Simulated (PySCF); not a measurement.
Consider CH₁₁GeNSi₂ (SMILES [CH3][GeH2][N]([SiH3])[SiH3]).

The calculation's input:

```
{"job": {"kind": "uv", "xc": "CAM-B3LYP", "basis": "def2-SVPD", "nstates": 8, "ntriplets": 3}, "charge": 0, "multiplicity": 1}
C     -2.326631    -0.765458     0.365781
Ge    -1.072839     0.600067    -0.286394
N      0.650499     0.251440     0.274329
Si     1.160126    -1.408174     0.215177
Si     1.758257     1.573384     0.490484
H     -3.347959    -0.494955     0.108985
H     -2.108125    -1.734827    -0.075145
H     -2.260475    -0.859631     1.447069
H     -1.412278     1.981552     0.217314
H     -1.075360     0.661189    -1.801123
H      0.873684    -1.979782    -1.108270
H      0.418649    -2.156295     1.238723
H      2.593674    -1.444902     0.486082
H      2.737751     1.147336     1.488412
H      2.419122     1.917297    -0.776037
H      0.984306     2.720702     0.970685
```

Command:

```sh
OMP_NUM_THREADS=1 python probes_run.py task.json out
```

Geometry: GFN2-xTB.

Theory: CAM-B3LYP/def2-SVPD, SCF density, gas phase (PySCF 2.14.0).

Predict the electron density and electron localisation function between the atoms.

Ge–N (1.85 Å): the density is about 0.93 e/Å³ at the midpoint; the ELF peaks at about 0.85 in the valence shell of N, 0.6 Å from its nucleus, and is about 0.45 at the midpoint.
C–Ge (1.97 Å): the density is about 0.88 e/Å³ at the midpoint; the ELF peaks at about 0.95 in the valence shell of C, 0.7 Å from its nucleus, and is about 0.75 at the midpoint.
C–H (1.09 Å): ρ at the midpoint is about 1.9 e/Å³; the ELF climbs to about 1 towards the hydrogen, as it does in any bond to H: an ordinary covalent bond to hydrogen.

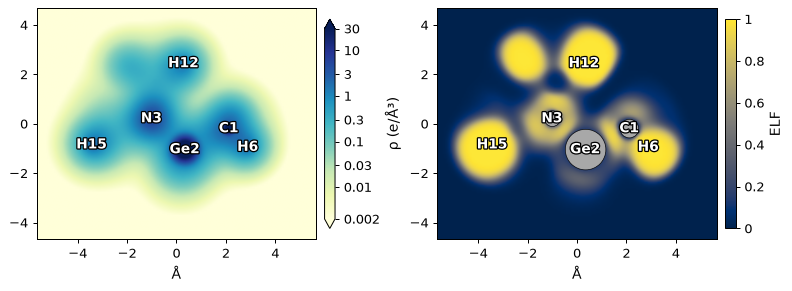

Computed electron density and electron localisation function on the plane of atoms Ge2, C1 and H6, in this order. Grey discs cover the atomic cores in the ELF map. 

The TDDFT CAM-B3LYP/def2-SVPD run behind this (16 atoms in its input) needed 97 s (wall time) on one thread of Arm Neoverse N1, with a peak memory of 0.98 GiB. The host was shared with other jobs, which can slow a run.
